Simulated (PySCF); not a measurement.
Input

```
{"job": {"kind": "nmr", "xc": "PBE0", "basis": "pcSseg-1"}, "charge": 0, "multiplicity": 1}
Si     1.932759     0.387508    -0.460853
N      0.305385    -0.143220    -0.612053
C     -0.764591     0.301609     0.227186
C     -1.501339    -0.644270     1.124703
C     -2.139009    -0.248153     0.055638
H      1.895091     1.850110    -0.490859
H      2.616317    -0.034572     0.773615
H      2.609129    -0.186965    -1.621376
H      0.132085    -1.065889    -0.982772
H     -0.609872     1.332672     0.527857
H     -1.473500    -1.250510     1.998058
H     -3.001257    -0.299006    -0.565169
```

Launched as:

```sh
OMP_NUM_THREADS=1 python probes_run.py task.json out
```

Geometry: GFN2-xTB.

Computed with PBE0/pcSseg-1, SCF density, gas phase, non-relativistic (PySCF).

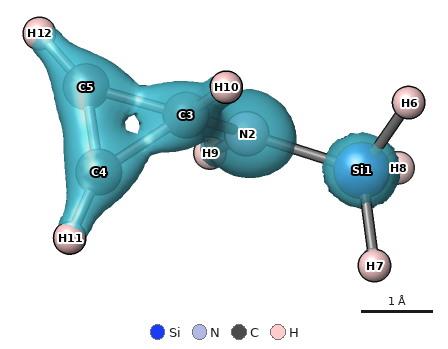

C$_{3}$H$_{7}$NSi (SMILES [SiH3]NC1C=C1). Isosurface of the electron density at 1.5 e/Å³ (cyan), seen at an oblique angle.

> Which contacts does the surface bridge?

At this value the surface falls into five separate pieces. It bridges the sampled C–C (1.31 Å), C–N (1.43 Å) and N–H (1.01 Å) contacts, where the density stays above the isovalue. It is pinched off along the sampled Si–N (1.72 Å) contacts. On the grid the lowest density along these lines, outside the cores, is 2.3 e/Å³ (C–C, 1.31 Å), 1.9 e/Å³ (C–N, 1.43 Å), 0.93 e/Å³ (Si–N, 1.72 Å) and 2.3 e/Å³ (N–H, 1.01 Å).

The PBE0/pcSseg-1 NMR shielding run behind this (12 atoms in its input) took 14 s of wall time on one thread of Arm Neoverse V2, with a peak memory of 0.57 GiB. The host was shared, so the time is rough.
